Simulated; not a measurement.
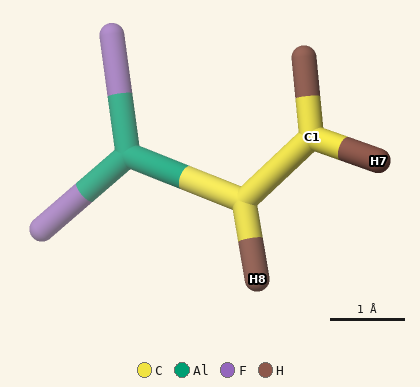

**Figure 1.** The input geometry (stick view, seen at an oblique angle; atoms are numbered from 1 in the order of the input). Sticks mark near contacts. Bond lengths as drawn: Al–C 1.93 Å, Al–F 1.65 Å, C–C 1.34 Å and C–H 1.09 Å.

# C₂H₃AlF₂: frequency calculation

C₂H₃AlF₂, SMILES C=[CH][Al]([F])[F], computed with B3LYP/6-31G*, RKS.

The geometry was optimised with B3LYP/6-31G*. Figures and captions count atoms from 1; the log counts them from 0 in places.

### Input
```yaml
crystal:
  periodic: [false, false, false]
  atoms:
    - {symbol: C, position_ang: [0.447637, 0.001314, 1.332242]}
    - {symbol: C, position_ang: [-0.229434, -0.573031, 0.324141]}
    - {symbol: Al, position_ang: [-0.283739, 0.250114, -1.415280]}
    - {symbol: F, position_ang: [-1.097260, -0.400757, -2.696540]}
    - {symbol: F, position_ang: [0.511552, 1.676097, -1.670283]}
    - {symbol: H, position_ang: [0.985427, 0.940618, 1.210147]}
    - {symbol: H, position_ang: [0.499270, -0.436927, 2.329762]}
    - {symbol: H, position_ang: [-0.741352, -1.514527, 0.530311]}
basis:
  gaussian:
    orbitals: "6-31G*"
hamiltonian:
  xc: {name: B3LYP}
phonons:
  temperatures: {t_min: 298.15, t_max: 298.15, t_step: 1}
```

Launch command:
```bash
dft run job.yaml --threads 1 --pin off --max-ram 3480MiB --events-out events.jsonl --progress --plain --runs-dir runs
```

### Output
```
Functional definition: B3LYP
  name "B3LYP"
  parameter a0 = 0.2
  parameter ax = 0.72
  parameter ac = 0.81
  exchange = (1 - a0 - ax)*slater_x + ax*b88_x + a0*exact_x
  correlation = (1 - ac)*vwn_rpa_c + ac*lyp_c
868 factors; integrals over basis functions are off by at most 3.7e-4 eV
mean field evaluation 1: about -14149.5139 eV, gradient 6.3e1 eV
mean field evaluation 2: about -14142.1508 eV, gradient 9.2e1 eV
mean field evaluation 4: about -14157.0068 eV, gradient 3.1e0 eV
mean field evaluation 8: about -14157.0413 eV, gradient 3.3e-2 eV
mean field -14157.04130181 eV, -520.2616718541 hartree, gradient 5.6e-5 eV, S^2 0.000000; 0 other end points of the search recorded, 0 dependent functions left out
the calculation of the forces begins
reference -14157.04155254 eV, -520.2616810686 hartree; 23, 23 occupied and 62, 62 virtual orbitals, 868 factors
these checks for a lower state are left out or cut short: stability, starts, cluster_reference, orbital_swaps, neighbouring_geometries, increment
868 factors; integrals over basis functions are off by at most 3.7e-4 eV
mean field evaluation 16: about -14157.0411 eV, gradient 1.2e-1 eV
mean field -14157.04120047 eV, -520.2616681302 hartree, gradient 2.8e-6 eV, S^2 0.000000; 0 other end points of the search recorded, 0 dependent functions left out
[... from here on the field's lines of each further geometry are left out, up to the last ...]
the calculation of the forces begins
reference -14157.04153608 eV, -520.2616804634 hartree; 23, 23 occupied and 62, 62 virtual orbitals, 868 factors
these checks for a lower state are left out or cut short: stability, starts, cluster_reference, orbital_swaps, neighbouring_geometries, increment
868 factors; integrals over basis functions are off by at most 3.7e-4 eV
mean field -14157.04128309 eV, -520.2616711663 hartree, gradient 1.1e-6 eV, S^2 0.000000; 0 other end points of the search recorded, 0 dependent functions left out
the calculation of the forces begins
reference -14157.04153383 eV, -520.2616803809 hartree; 23, 23 occupied and 62, 62 virtual orbitals, 868 factors
Total energy: -14157.04155254 eV, -520.2616810686 hartree
Atom 0 at     0.447637     0.001314     1.332242 Å, force     0.000310    -0.000095     0.000560 eV/Å
Atom 1 at    -0.229434    -0.573031     0.324141 Å, force    -0.000128     0.000200    -0.000895 eV/Å
Atom 2 at    -0.283739     0.250114    -1.415280 Å, force     0.000386    -0.000565     0.000114 eV/Å
Atom 3 at    -1.097260    -0.400757    -2.696540 Å, force     0.000346     0.000678     0.000060 eV/Å
Atom 4 at     0.511552     1.676097    -1.670283 Å, force    -0.000559    -0.000351    -0.000161 eV/Å
Atom 5 at     0.985427     0.940618     1.210147 Å, force    -0.000326     0.000073    -0.000111 eV/Å
Atom 6 at     0.499270    -0.436927     2.329762 Å, force     0.000217    -0.000089    -0.000031 eV/Å
Atom 7 at    -0.741352    -1.514527     0.530311 Å, force    -0.000246     0.000149     0.000463 eV/Å
Dipole moment:     0.042518    -0.169047     0.455055 e Å
Vibrations: 78.99 106.94 245.58 248.10 329.69 471.24 602.01 844.11 945.48 1013.58 1022.01 1063.72 1294.74 1457.76 1658.08 3126.86 3140.32 3205.54 cm⁻¹, zero-point energy 1.292831 eV
```

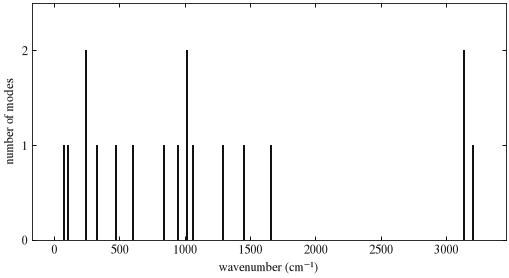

**Figure 2.** Harmonic vibrational wavenumbers from the force constants; neighbouring modes closer than 14 cm⁻¹ are counted in one stick. 18 modes from 79 to 3206 cm⁻¹, none imaginary.

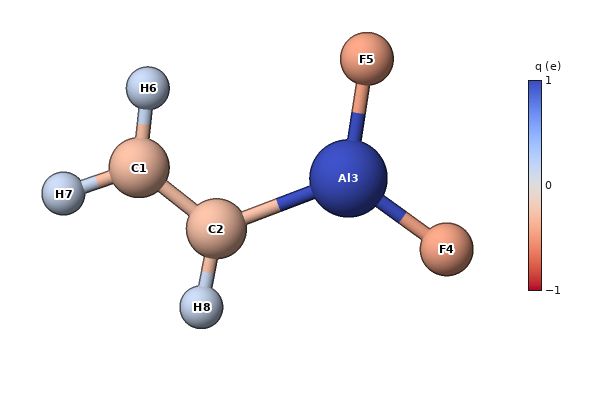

**Figure 3.** Mulliken charges, as the colour of each atom (ball-and-stick view, seen at a tilt; atoms are numbered from 1 in the order of the input; Mulliken charges depend strongly on the basis). By element: C −0.30 to −0.28, Al +0.98, F −0.44 and H +0.15 to +0.17 e.

### Summary

| quantity | value |
| --- | --- |
| outcome | converged |
| total energy | −520.261681 hartree |
| basis functions | 85 |
| largest force | 0.001 eV/Å |
| zero-point energy | 0.047511 hartree |
| dipole moment | 2.34 D |
| wavenumbers, lowest and highest | 79 and 3206 cm⁻¹ |
| hardware | 1 thread of AMD EPYC (Zen 5), 16 GiB of memory available, shared host |
| wall time | 51 s |
| peak memory | 0.18 GiB |
